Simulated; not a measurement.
BF···NH3

```xyz
6

B    -0.2528   -0.0672   -0.9785
N     0.9836    0.0381    1.4784
H     0.8981    0.7480    2.1885
H     1.6498   -0.6341    1.8235
H     1.4151    0.4818    0.6577
F    -1.3432   -0.5667   -0.5471
```

Not at a stationary point (largest force 1.1 eV/Å).

These are results of RHF/cc-pVDZ, not measurements.

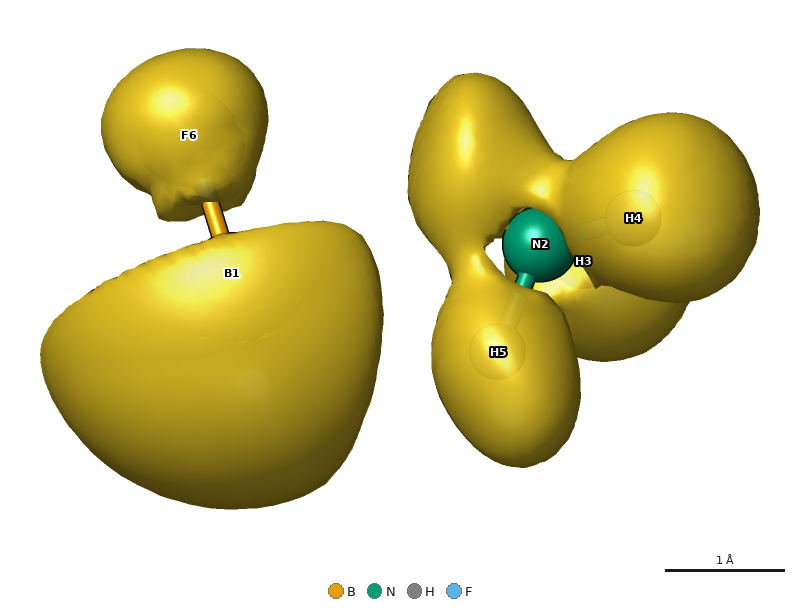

Figure 1. Isosurface of the ELF at 0.8 (yellow), seen at a tilt. Only the valence region is drawn (cores and ρ < 0.01 e/Å³ removed).

> Where are the electrons localised?

At this value the surface marks out one region on F in which the atom's valence shell and bonds are merged, one lobe on B, pointing away from the bonds (lone pairs) and one joined region spread over several atoms (H, N), in which their bonds and any lone pairs are merged. Profiles from the grid: B1···N2 (2.75 Å): the ELF dips to about 0.05 between them. B–F (1.27 Å): the ELF peaks at about 0.85 between the atoms: a polar covalent bond.

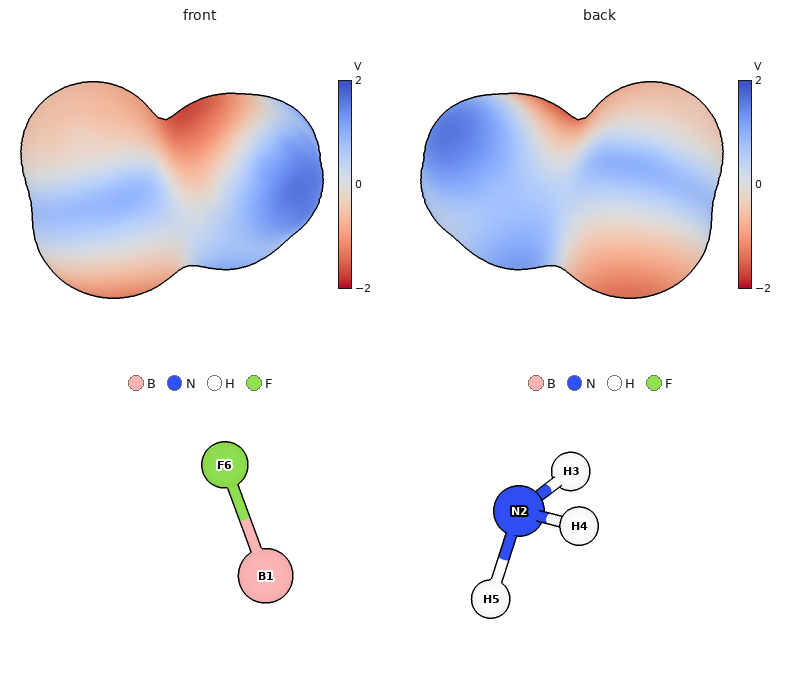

Figure 2. The molecular electrostatic potential painted on the density surface at 0.002 e/bohr³, seen from the front and from behind; red is negative and blue positive. The bare structure is drawn below in the same view.

> Which sites attract a positive test charge, and which a negative one?

A positive charge is drawn to the negative regions and a negative charge to the positive ones. The most negative region (about −1.6 V) lies over N2, the most positive (about +1.6 V) over H3 and H4. N2 is a likely acceptor of a hydrogen bond.

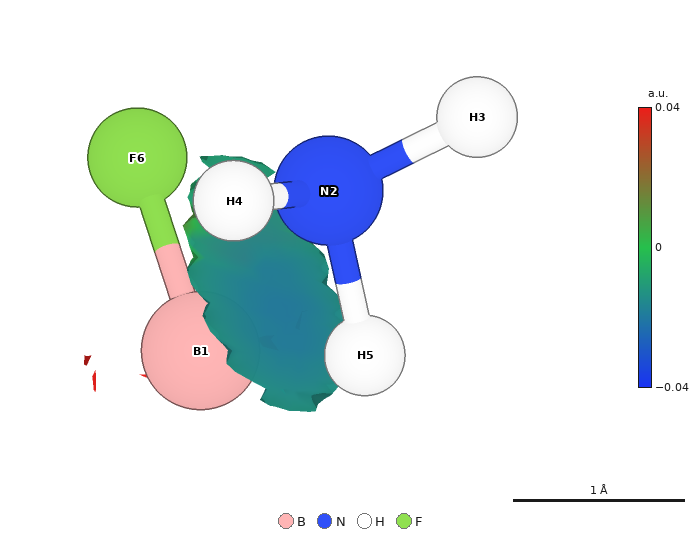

Figure 3. Non-covalent interaction (NCI) plot: the surface where the reduced density gradient is 0.5, for densities under 0.05 a.u., coloured by sign(λ₂)ρ; seen at an oblique angle.

> Identify the weak interactions.

Between H5 on one side and B1 on the other: a weakly attractive contact (blue-green).

The run behind this (6 atoms in its input) took 12 s of wall time on one thread of Arm Neoverse V1, with a peak memory of 0.11 GiB. The command was `dft run input.yaml --threads 1 --pin off --max-ram 2048MiB --backend cpu --events-out ev --progress --plain --runs-dir out`. The host was shared, and the program was a development build.
